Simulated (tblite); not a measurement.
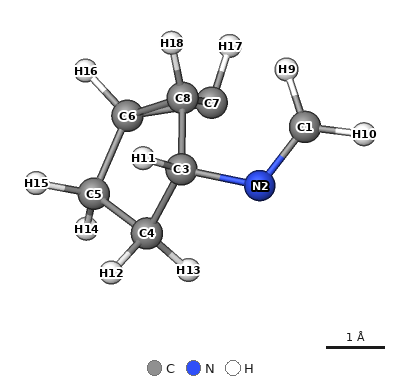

C₇H₁₀N (multiplicity 2), before the relaxation. The picture is a ball-and-stick view, seen at a tilt.

Method: GFN2-xTB geometry optimisation, gas phase in tblite 0.8.0.

```xyz
18

C     2.5202    0.5351   -0.2657
N     1.9100   -0.5912   -0.1712
C     0.6153   -0.5378    0.4683
C    -0.3559   -1.5008   -0.1265
C    -1.6751   -0.8175    0.0109
C    -1.4039    0.6503   -0.0415
C    -0.4824    1.2816   -1.0468
C     0.0661    0.8570    0.2916
H     2.0876    1.4676    0.0848
H     3.4919    0.5742   -0.7184
H     0.6700   -0.7441    1.5451
H    -0.3826   -2.4606    0.4828
H    -0.1384   -1.7857   -1.1472
H    -2.3760   -1.1633   -0.7812
H    -2.1163   -1.0100    1.0231
H    -2.1614    1.2964    0.4588
H    -0.5222    2.3870   -1.1801
H     0.2442    1.5680    1.1014
```

Where does the relaxation end?

The atom that moves furthest after the best rigid fit is H9 (0.83 Å). Largest moves by element: H 0.83 Å, N 0.46 Å, C 0.28 Å. Near-neighbour distances that change, for instance: C3–C4 1.491 → 1.541 Å, C4–H12 1.137 → 1.088 Å, C7–C8 1.507 → 1.459 Å, C7–H17 1.114 → 1.070 Å. Bond angles that change, for instance: C8–C7–H17 113.5° → 129.5°, C6–C7–H17 118.4° → 129.6°, C6–C8–H18 114.1° → 124.4°. Among other motions, torsion angles change about N2–C3 by about 40°. The energy falls by 81.4 kJ/mol in 89 geometry steps.

Step by step:

```
step  E − E(0), kJ/mol
   0              0.00
   1            -25.41
   2            -34.35
   3            -41.35
   4            -49.46
   5            -53.06
   6            -57.89
   7            -61.27
   8            -63.87
   9            -65.87
  10            -67.79
  14            -72.87
  18            -74.95
  22            -76.37
  27            -77.56
  31            -78.42
  35            -79.30
  39            -80.13
  43            -80.55
  47            -80.84
  52            -80.95
  56            -81.01
  60            -81.08
  64            -81.15
  68            -81.18
  72            -81.20
  77            -81.24
  81            -81.34
  85            -81.37
  89            -81.39
```

The structure at the end:

```xyz
18

C     2.5716    0.3433   -0.3915
N     1.9745   -0.5276    0.2780
C     0.6072   -0.4122    0.6748
C    -0.2674   -1.3691   -0.1591
C    -1.6905   -0.8395   -0.0008
C    -1.5214    0.6671    0.0834
C    -0.5611    1.3081   -0.8154
C    -0.0809    0.9458    0.5139
H     2.1397    1.2896   -0.7258
H     3.5992    0.1495   -0.6659
H     0.5741   -0.7120    1.7302
H    -0.1575   -2.4027    0.1616
H     0.0429   -1.2887   -1.2022
H    -2.3315   -1.1318   -0.8333
H    -2.1381   -1.2079    0.9250
H    -2.3741    1.2237    0.4618
H    -0.6034    2.2692   -1.2851
H     0.2080    1.7013    1.2387
```

The end point in the same view:

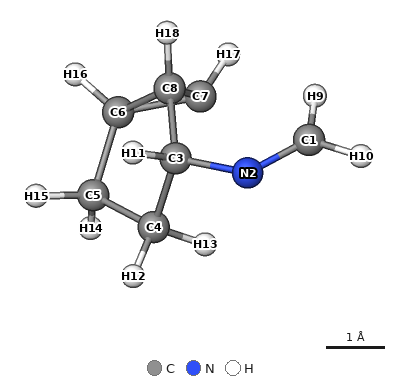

Timing: the GFN2-xTB geometry optimisation behind this (18 atoms in its input) took 0.43 s (wall time) on one thread of Arm Neoverse V2, with a peak memory of 0.18 GiB. The host was shared with other jobs, which can slow a run.
